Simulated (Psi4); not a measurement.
**Run report: CdClF, property calculation**

The run: property calculation of CdClF. Method and program: PW86PBE/def2-SVPD, RKS, ddCOSMO solvent methanol (Psi4 1.11).

The run did not end well. The geometry comes from this level: PBE0-D4/def2-TZVP.

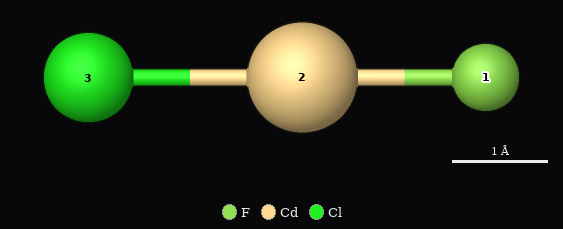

*The structure (ball-and-stick view, seen on its broad side; atoms are numbered from 1 in the order of the input). Sticks mark near contacts.*

Bond lengths as drawn: Cd–Cl 2.25 Å and Cd–F 1.93 Å.

Input file (calc.py)
```python
import psi4

psi4.set_memory('1600 MB')
psi4.set_num_threads(1)
psi4.core.set_output_file('run.log', False)

with open('cdclf.xyz') as f:
    atoms = ''.join(f.readlines()[2:])
geom = psi4.geometry('0 1\n' + atoms + 'symmetry c1')

options = {'scf_type': 'disk_df', 'diis': False, 'maxiter': 60, 'ddx': True, 'ddx_model': 'cosmo', 'ddx_solvent': 'methanol', 'ddx_radii_set': 'uff'}
psi4.set_options(options)

result, w = psi4.energy('pw86pbe/def2-SVPD', return_wfn=True)
psi4.oeprop(w, 'NO_OCCUPATIONS', 'MULTIPOLE(3)', 'WIBERG_LOWDIN_INDICES')
print(f'pw86pbe/def2-SVPD energy: {result:.10f} Eh')
for k, v in sorted(psi4.core.scalar_variables().items()):
    print(f'{k:45s} {v:18.10f}')
```

File cdclf.xyz
```
3
CdClF
F     -0.475000     1.959600    -0.054300
Cd    -0.028500     0.083200    -0.007000
Cl     0.492600    -2.107400     0.048100
```

Machine: 1 thread of Intel Xeon (Granite Rapids), 192 GiB of memory available, shared host.

Run as:
```bash
python calc.py
```

Log
```
PCM or DDX continuum solvation does not make use of molecular symmetry: further calculations in C1 point group.

   => Loading Basis Set <=

    Name: DEF2-SVPD
    Role: ORBITAL
    Keyword: BASIS

    !!!  WARNING: ECP capability is in beta. Please check occupations closely.  !!!

         ---------------------------------------------------------
                                   SCF
                              RKS Reference
                        1 Threads,   1525 MiB Core
         ---------------------------------------------------------

  ==> Geometry <==

    Molecular point group: c1
    Full point group: C1

    Geometry (in Angstrom), charge = 0, multiplicity = 1:

       Center              X                  Y                   Z               Mass
    ------------   -----------------  -----------------  -----------------  -----------------
         F            0.000033572687    -0.000024857119     2.180213349973    18.998403162730
         CD           0.000033572687    -0.000024857119     0.250841301870   113.903365090000
         CL          -0.000127595534     0.000094471361    -2.001559537187    34.968852682000

  Running in c1 symmetry.

  Rotational constants: A = 59348057.67988  B =      0.07096  C =      0.07096 [cm^-1]
  Rotational constants: A = 1779210008937.77197  B =   2127.31797  C =   2127.31797 [MHz]
  Nuclear repulsion =  148.609892835739231

  Charge       = 0
  Multiplicity = 1
  Electrons    = 46
  Nalpha       = 23
  Nbeta        = 23

  ==> Algorithm <==

  SCF Algorithm Type is DISK_DF.
  DIIS disabled.
  MOM disabled.
  Fractional occupation disabled.
  Guess Type is SAD.
  Energy threshold   = 1.00e-06
  Density threshold  = 1.00e-06
  Integral threshold = 1.00e-12

  ==> Primary Basis <==

  Basis Set: DEF2-SVPD
    Blend: DEF2-SVPD
    Number of shells: 32
    Number of basis functions: 84
    Number of Cartesian functions: 93
    Spherical Harmonics?: true
    Max angular momentum: 3

  Core potential: DEF2-SVPD
    Number of shells: 4
    Number of ECP primitives: 14
    Number of ECP core electrons: 28
    Max angular momentum: 3

  ==> DFT Potential <==

   => LibXC <=

    Version 7.1.2

   => Composite Functional: PW86PBE <=

    PW86PBE GGA Exchange-Correlation Functional

    Deriv               =              1
    GGA                 =           TRUE
    Meta                =          FALSE

    Exchange Hybrid     =          FALSE
    MP2 Hybrid          =          FALSE

   => Exchange Functionals <=

    1.0000    XC_GGA_X_PW86

   => Correlation Functionals <=

    1.0000     XC_GGA_C_PBE

   => LibXC Density Thresholds  <==

    XC_GGA_C_PBE:  1.00E-12
    XC_GGA_X_PW86:  1.00E-15

   => Molecular Quadrature <=

    Radial Scheme          =       TREUTLER
    Pruning Scheme         =           NONE
    Nuclear Scheme         =       TREUTLER

    Blocking Scheme        =         OCTREE
    BS radius alpha        =              1
    Pruning alpha          =              1
    Radial Points          =             75
    Spherical Points       =            302
    Total Points           =          64608
    Total Blocks           =            561
    Max Points             =            253
    Max Functions          =             83
    Weights Tolerance      =       1.00E-15

   => Loading Basis Set <=

    Name: (DEF2-SVPD AUX)
    Role: JKFIT
    Keyword: DF_BASIS_SCF

  +----------------------------------------------------------------+
  |                                                                |
  |                        888      888 Y8b    d8Y                 |
  |                        888      888  Y8b  d8Y                  |
  |                        888      888   Y8888Y                   |
  |                    .d88888  .d88888    Y88Y                    |
  |                   d88  888 d88  888    d88b                    |
  |                   888  888 888  888   d8888b                   |
  |                   Y88b 888 Y88b 888  d8Y  Y8b                  |
  |                     Y88888   Y88888 d8Y    Y8b                 |
  |                                                                |
  |                              |
  |                         Version: 0.7.0                         |
  |                                                                |
  +----------------------------------------------------------------+
    enable_fmm              = True
    eta                     = 0.1
    fmm_local_lmax          = 6
    fmm_multipole_lmax      = 9
    incore                  = False
    jacobi_n_diis           = 20
    lmax                    = 9
    logfile                 =
    maxiter                 = 100
    n_lebedev               = 302
    n_proc                  = 1
    shift                   = -1.0
    solvent_kappa           = 0.0
    solvent_epsilon         = 32.613
    solvent_epsilon_optical = 1.758
    tol                     = 1e-08

    DDX numerical integration setup:

    dft_block_scheme     = ATOMIC
    dft_nuclear_scheme   = BECKE
    dft_pruning_scheme   = ROBUST
    dft_radial_points    = 35
    dft_radial_scheme    = BECKE
    dft_spherical_points = 110

    Cavity sphere setup (in Angstrom):

    Charge       X            Y            Z          Radius
    ------   ----------   ----------   ----------   ----------
      9.00     0.000034    -0.000025     2.180213     1.850200
     20.00     0.000034    -0.000025     0.250841     1.566400
     17.00    -0.000128     0.000094    -2.001560     2.170850

    Cavity sphere setup (in Bohr):

    Charge       X            Y            Z          Radius
    ------   ----------   ----------   ----------   ----------
      9.00     0.000063    -0.000047     4.120006     3.496371
     20.00     0.000063    -0.000047     0.474021     2.960067
     17.00    -0.000241     0.000179    -3.782399     4.102312

  ==> Integral Setup <==

  ==> DiskDFJK: Density-Fitted J/K Matrices <==

    J tasked:                  Yes
    K tasked:                   No
    wK tasked:                  No
    Integrals threads:           1
    Memory [MiB]:             1013
    Algorithm:                Core
    Integral Cache:           NONE
    Schwarz Cutoff:          1E-12
    Fitting Condition:       1E-10

   => Auxiliary Basis Set <=

  Basis Set: (DEF2-SVPD AUX)
    Blend: DEF2-UNIVERSAL-JKFIT
    Number of shells: 112
    Number of basis functions: 460
    Number of Cartesian functions: 632
    Spherical Harmonics?: true
    Max angular momentum: 6

  Cached 100.0% of DFT collocation blocks in 0.128 [GiB].

  Minimum eigenvalue in the overlap matrix is 2.2185056540E-03.
  Reciprocal condition number of the overlap matrix is 4.8903976149E-04.
    Using symmetric orthogonalization.

  ==> Pre-Iterations <==

  SCF Guess: Superposition of Atomic Densities via on-the-fly atomic UHF (no occupation information).

   -------------------------
    Irrep   Nso     Nmo
   -------------------------
     A         84      84
   -------------------------
    Total      84      84
   -------------------------

  ==> Iterations <==

                           Total Energy        Delta E     RMS |[F,P]|

   @DF-RKS iter SAD:  -726.88469215707846   -7.26885e+02   0.00000e+00
   @DF-RKS iter   1:  -727.73689331507194   -8.52201e-01   7.66647e-03 ADIIS
   @DF-RKS iter   2:  -725.79743336184140    1.93946e+00   2.78164e-02 ADIIS
   @DF-RKS iter   3:  -727.80614427607372   -2.00871e+00   7.30358e-03 ADIIS
   @DF-RKS iter   4:  -727.91995555775918   -1.13811e-01   2.41965e-03 ADIIS
   @DF-RKS iter   5:  -727.90493926507850    1.50163e-02   5.77052e-03 ADIIS
   @DF-RKS iter   6:  -728.65032085361622   -7.45382e-01   1.18224e-02 ADIIS
   @DF-RKS iter   7:  -727.94912612475605    7.01195e-01   7.56729e-03 ADIIS
   @DF-RKS iter   8:  -732.23233119108386   -4.28321e+00   1.77898e-02 ADIIS
   @DF-RKS iter   9:  -727.73057275018004    4.50176e+00   1.23188e-02 ADIIS
[... 41 lines of further cycles ...]
   @DF-RKS iter  51:  -736.09840628301174   -2.41272e-01   4.08494e-03 ADIIS
   @DF-RKS iter  52:  -734.67351429487303    1.42489e+00   1.68525e-02 ADIIS
   @DF-RKS iter  53:  -734.65031217274566    2.32021e-02   1.71396e-02 ADIIS
   @DF-RKS iter  54:  -736.12984915770460   -1.47954e+00   2.96081e-03 ADIIS
   @DF-RKS iter  55:  -735.24171516540048    8.88134e-01   1.16151e-02 ADIIS
   @DF-RKS iter  56:  -735.22102654318076    2.06886e-02   1.18099e-02 ADIIS
   @DF-RKS iter  57:  -735.19539686896906    2.56297e-02   1.20879e-02 ADIIS
   @DF-RKS iter  58:  -735.07161206761816    1.23785e-01   1.34462e-02 ADIIS
   @DF-RKS iter  59:  -736.12233633001642   -1.05072e+00   3.85553e-03 ADIIS
   @DF-RKS iter  60:  -735.69085640901596    4.31480e-01   1.26150e-02 ADIIS

PsiException: Could not converge SCF iterations in 60 iterations.

  Failed to converge.
```

Standard output
```
Traceback (most recent call last):
  [frames left out]
psi4.driver.p4util.exceptions.SCFConvergenceError: Could not converge SCF iterations in 60 iterations.
```

What the run reported

- outcome: not converged
- wall time: 18 s
- peak memory: 0.36 GiB

What went wrong

Settings chosen away from the usual ones: diis set to false. The run did not converge: “psi4.driver.p4util.exceptions.SCFConvergenceError: Could not converge SCF iterations in 60 iterations.” Its last values are not results.
